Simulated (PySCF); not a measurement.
**NMR shielding calculation of C3H5F**

- system: C3H5F
- method: GIAO PBE0/pcSseg-1 NMR shielding, non-relativistic, gas phase (PySCF 2.14.0)

The geometry comes from this level: PBE0-D3(BJ)/def2-SVP. Figures and captions count atoms from 1; the log counts them from 0 in places.

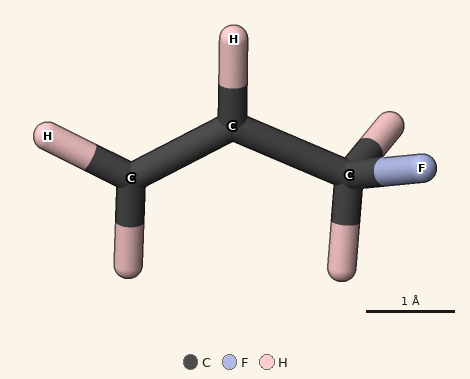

The input geometry (stick view, seen at a tilt).

## The input
```
{"job": {"xc": "PBE0", "basis": "pcSseg-1", "kind": "nmr", "pop": false}, "charge": 0, "multiplicity": 1}
C      1.371653     0.061232    -0.439486
C      0.238654     0.367408     0.190865
C     -1.080274    -0.267411    -0.092739
F     -2.059535     0.687538    -0.228567
H      1.394050    -0.674478    -1.250625
H      2.322418     0.525673    -0.166136
H      0.236003     1.111262     0.996804
H     -1.037837    -0.874277    -1.013969
H     -1.371571    -0.930954     0.742946
```

The first line tells a small driver script what to run in PySCF; the rest is the geometry in Å.

Machine: 1 CPU thread, shared host.

Command:
```bash
OMP_NUM_THREADS=1 python <driver script> task.json out
```

## Log
```
coarse grid: 7448 points
cycle   1  E = -216.8014485833  dE =  2.935e-01  |g| = 4.652e-01  |ddm| = 2.459e+00
cycle   2  E = -216.7821938173  dE =  1.925e-02  |g| = 6.123e-01  |ddm| = 6.639e-01
cycle   3  E = -216.8402226555  dE = -5.803e-02  |g| = 5.535e-02  |ddm| = 3.763e-01
cycle   4  E = -216.8407511586  dE = -5.285e-04  |g| = 2.428e-02  |ddm| = 5.369e-02
cycle   5  E = -216.8408832795  dE = -1.321e-04  |g| = 7.133e-03  |ddm| = 2.070e-02
cycle   6  E = -216.8408936964  dE = -1.042e-05  |g| = 2.766e-03  |ddm| = 6.652e-03
cycle   7  E = -216.8408956236  dE = -1.927e-06  |g| = 2.821e-04  |ddm| = 2.043e-03
final grid: 72088 points
cycle   8  E = -216.8711810850  dE = -1.899e-05  |g| = 6.193e-03  |ddm| = 1.635e-02
cycle   9  E = -216.8711779901  dE =  3.095e-06  |g| = 7.690e-03  |ddm| = 9.351e-03
cycle  10  E = -216.8711901119  dE = -1.212e-05  |g| = 9.406e-04  |ddm| = 4.932e-03
cycle  11  E = -216.8711902579  dE = -1.460e-07  |g| = 1.266e-04  |ddm| = 6.569e-04
cycle  12  E = -216.8711902596  dE = -1.711e-09  |g| = 7.782e-05  |ddm| = 1.229e-04
cycle  13  E = -216.8711902611  dE = -1.509e-09  |g| = 1.391e-05  |ddm| = 6.535e-05
cycle  14  E = -216.8711902612  dE = -4.309e-11  |g| = 2.624e-06  |ddm| = 1.147e-05
```

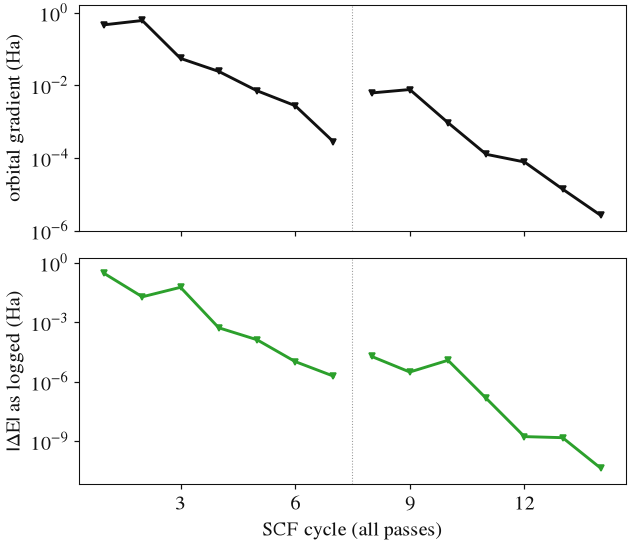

Convergence of the self-consistent field: orbital gradient and size of the energy change against the SCF cycle. The dotted line marks the change from a coarse to the final integration grid. The first 7 cycles use a coarse grid, the final grid takes over at cycle 8, and the field converges after 14 cycles in all.

```
converged SCF energy = -216.8711902612

GIAO shielding tensors (ppm)
atom      isotropic    diamagn.    paramagn.     s11        s22        s33       span
  0 C       59.654     255.021    -195.367    -54.368     72.474    160.855    215.223
  1 C       39.376     256.550    -217.174    -81.543     48.219    151.454    232.997
  2 C       98.441     242.485    -144.044     68.028     82.057    145.239     77.212
  3 F      412.294     470.897     -58.602    377.940    405.424    453.519     75.579
  4 H       25.771      30.537      -4.766     22.749     25.457     29.107      6.358
  5 H       25.831      29.331      -3.500     23.120     25.208     29.164      6.044
  6 H       24.890      30.716      -5.825     22.674     24.506     27.490      4.816
  7 H       26.615      29.043      -2.428     23.323     26.437     30.084      6.762
  8 H       26.200      28.206      -2.006     22.803     26.338     29.459      6.656
```

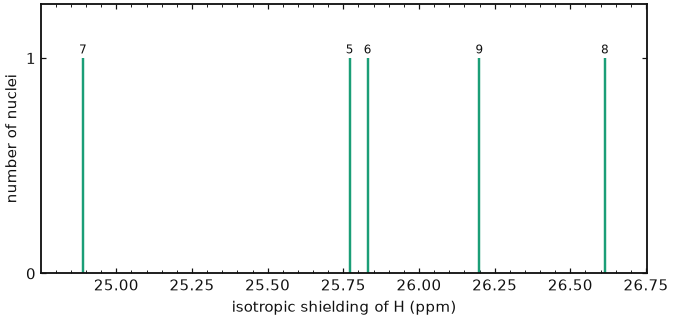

Isotropic shieldings of the hydrogen nuclei in this fixed geometry, labelled by atom number; shielding grows to the right, so chemical shift grows to the left. The least shielded is H7 (24.9 ppm), the most shielded H8 (26.6 ppm).

## Key numbers

```tsv
quantity	value
outcome	converged
total energy	−216.871190 hartree
HOMO	−7.96 eV
LUMO	−0.17 eV
dipole moment	1.85 D
isotropic shielding, C	39.4 to 98.4 ppm
isotropic shielding, F	412.3 ppm
isotropic shielding, H	24.9 to 26.6 ppm
wall time	3.6 s
peak memory	0.44 GiB
```

Hardware used: one thread of Arm Neoverse V1. The machine was shared with other jobs.
